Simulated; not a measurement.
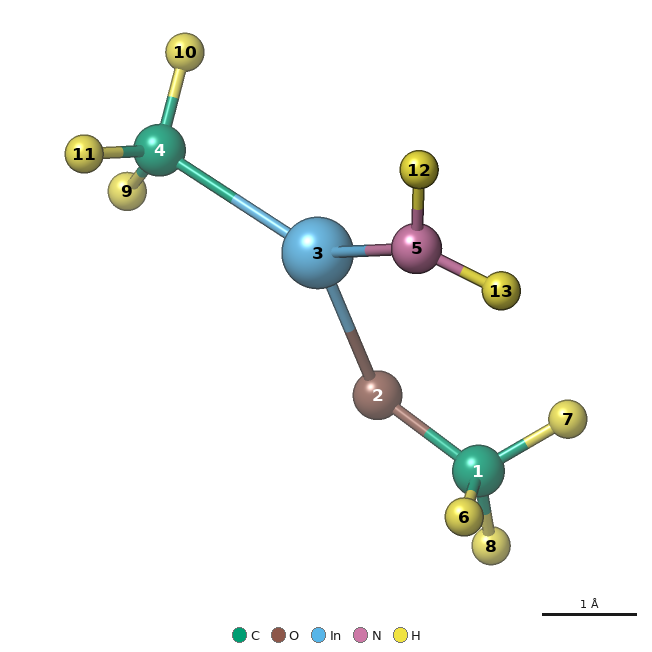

Orthographic view. Atoms fade into the background with distance from the viewer. The geometry was computed by an optimisation with PBE0-D4/def2-TZVP.

Give the geometry as a Z-matrix, atoms in numerical order, with these reference atoms: 2 to 1; 3 to 2, 1; 4 to 3, 2, 1; 5 to 3, 2, 1; 6 to 1, 2, 3; 7 to 1, 6, 2; 8 to 1, 6, 7; 9 to 4, 3, 2; 10 to 4, 9, 3; 11 to 4, 9, 10; 12 to 5, 3, 2; 13 to 5, 12, 3.

```
C  
O    1   1.397
In   2   1.998   1   122.0
C    3   2.126   2   117.2   1  -178.3
N    3   2.017   2   109.6   1    -3.5
H    1   1.101   2   113.1   3    57.7
H    1   1.101   6   107.3   2   125.1
H    1   1.097   6   107.1   7   114.5
H    4   1.089   3   108.9   2     1.3
H    4   1.090   9   109.4   3   120.6
H    4   1.090   9   109.5  10   119.1
H    5   1.008   3   120.3   2   160.7
H    5   1.009  12   109.8   3   142.2
```

Run time: the PBE0-D4/def2-TZVP relaxation behind this (13 atoms in its input) took 78 s on one NVIDIA H100 GPU, with 2 threads of AMD EPYC 7R13. The host and GPU were shared with other jobs. The program was a development build.
